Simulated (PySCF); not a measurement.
# NMR shielding calculation, with input and output: C4H13BS

C4H13BS, computed with GIAO mPW1PW91/pcSseg-1 NMR shielding, non-relativistic, IEF-PCM benzene (PySCF 2.14.0).

The geometry comes from this level: GFN2-xTB. It belongs to a series of runs on one base structure; here: solvent benzene; mPW1PW91/pcSseg-1. Figures and captions count atoms from 1; the log counts them from 0 in places.

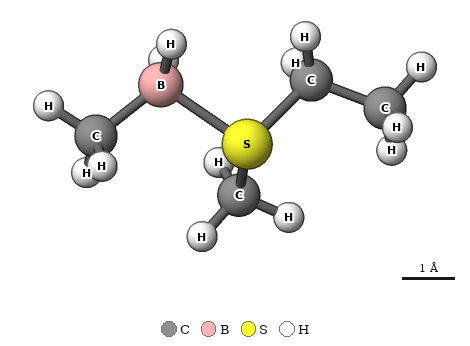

The structure as given in the input (ball-and-stick view, seen at a tilt). Bond lengths as drawn: B–C 1.61 Å, B–H 1.19 Å, B–S 2.02 Å, C–C 1.52 Å, C–H 1.08 to 1.09 Å and C–S 1.82 to 1.83 Å.

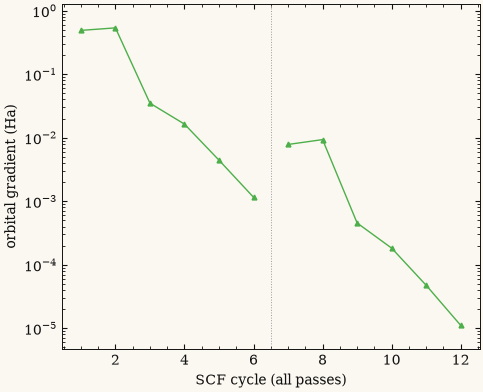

Convergence of the self-consistent field: orbital gradient against the SCF cycle. The dotted line marks the change from a coarse to the final integration grid. The first 6 cycles use a coarse grid, the final grid takes over at cycle 7, and the field converges after 12 cycles in all.

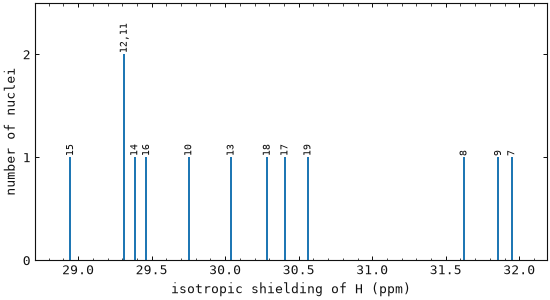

Isotropic shieldings of the hydrogen nuclei in this fixed geometry, labelled by atom number; shielding grows to the right, so chemical shift grows to the left. The least shielded is H15 (28.9 ppm), the most shielded H7 (31.9 ppm).

These pictures come from the run below.

The input
```
{"job": {"kind": "nmr", "xc": "mPW1PW91", "basis": "pcSseg-1", "solvent": "benzene", "pop": false}, "charge": 0, "multiplicity": 1}
C     -2.802386    -0.287949     0.219683
B     -1.626079     0.572728    -0.471892
S      0.084901     0.061386     0.468437
C      0.329051    -1.639896    -0.124664
C      1.283652     0.936838    -0.606077
C      2.709226     0.816784    -0.103102
H     -2.816996    -0.175284     1.303895
H     -3.770089     0.052849    -0.144318
H     -2.745772    -1.354989     0.002436
H     -1.397830     0.302780    -1.609930
H     -1.679400     1.739732    -0.250075
H      1.360917    -1.936292     0.031971
H      0.057782    -1.697668    -1.174181
H     -0.326694    -2.274339     0.461863
H      0.954853     1.975009    -0.597906
H      1.171381     0.541534    -1.614579
H      3.057844    -0.212031    -0.144254
H      3.369357     1.424903    -0.717813
H      2.776476     1.163157     0.924790
```

The first line tells a small driver script what to run in PySCF; the rest is the geometry in Å.

Run as:
```bash
OMP_NUM_THREADS=1 python <driver script> task.json out
```

What the program printed
```
coarse grid: 15120 points
cycle   1  E = -583.1195890066  dE =  2.618e-01  |g| = 4.887e-01  |ddm| = 3.591e+00
cycle   2  E = -583.1098308738  dE =  9.758e-03  |g| = 5.353e-01  |ddm| = 1.002e+00
cycle   3  E = -583.1908253993  dE = -8.099e-02  |g| = 3.493e-02  |ddm| = 5.211e-01
cycle   4  E = -583.1910747302  dE = -2.493e-04  |g| = 1.635e-02  |ddm| = 5.038e-02
cycle   5  E = -583.1911428204  dE = -6.809e-05  |g| = 4.429e-03  |ddm| = 1.836e-02
cycle   6  E = -583.1911475599  dE = -4.739e-06  |g| = 1.154e-03  |ddm| = 4.578e-03
final grid: 137624 points
cycle   7  E = -583.2297207375  dE = -4.634e-05  |g| = 7.829e-03  |ddm| = 2.965e-02
cycle   8  E = -583.2297147106  dE =  6.027e-06  |g| = 9.333e-03  |ddm| = 1.359e-02
cycle   9  E = -583.2297364247  dE = -2.171e-05  |g| = 4.544e-04  |ddm| = 7.423e-03
cycle  10  E = -583.2297364769  dE = -5.225e-08  |g| = 1.828e-04  |ddm| = 6.765e-04
cycle  11  E = -583.2297364854  dE = -8.502e-09  |g| = 4.754e-05  |ddm| = 2.015e-04
cycle  12  E = -583.2297364860  dE = -5.781e-10  |g| = 1.112e-05  |ddm| = 5.511e-05
converged SCF energy = -583.2297364860

GIAO shielding tensors (ppm)
atom      isotropic    diamagn.    paramagn.     s11        s22        s33       span
  0 C      187.736     249.816     -62.081    181.362    189.190    192.655     11.293
  1 B      112.052     189.233     -77.181     89.801    106.841    139.513     49.712
  2 S      485.526    1060.595    -575.069    398.614    439.714    618.250    219.636
  3 C      159.792     254.865     -95.073    133.241    156.052    190.082     56.841
  4 C      141.251     254.985    -113.734    117.089    133.588    173.076     55.988
  5 C      171.775     246.530     -74.755    154.670    173.482    187.172     32.503
  6 H       31.948      31.543       0.405     27.530     30.387     37.927     10.397
  7 H       31.624      29.135       2.489     27.328     27.962     39.580     12.252
  8 H       31.858      31.829       0.029     27.118     31.581     36.875      9.757
  9 H       29.752      32.652      -2.900     25.523     29.988     33.744      8.221
 10 H       29.320      32.383      -3.063     25.428     28.976     33.556      8.128
 11 H       29.306      31.848      -2.542     23.747     27.776     36.396     12.649
 12 H       30.039      32.350      -2.311     26.185     27.613     36.320     10.134
 13 H       29.384      31.789      -2.405     24.330     27.122     36.702     12.372
 14 H       28.948      32.861      -3.913     22.883     29.146     34.814     11.931
 15 H       29.465      33.439      -3.974     24.524     29.709     34.161      9.637
 16 H       30.406      29.929       0.477     25.325     30.109     35.782     10.458
 17 H       30.286      27.124       3.162     25.234     27.139     38.485     13.251
 18 H       30.562      29.476       1.086     25.890     28.885     36.911     11.021
```

Summary

| quantity | value |
| --- | --- |
| outcome | converged |
| total energy | −583.229736 hartree |
| HOMO | −7.80 eV |
| LUMO | 0.55 eV |
| dipole moment | 5.32 D |
| isotropic shielding, C | 141.3 to 187.7 ppm |
| isotropic shielding, B | 112.1 ppm |
| isotropic shielding, S | 485.5 ppm |
| isotropic shielding, H | 28.9 to 31.9 ppm |
| hardware | 1 CPU thread, shared host |
| wall time | 21 s |
| peak memory | 0.91 GiB |

Notes

Settings chosen away from the usual ones: solvent benzene; mPW1PW91/pcSseg-1.

Hardware used: one thread of AMD EPYC 7R43. The machine was shared with other jobs.
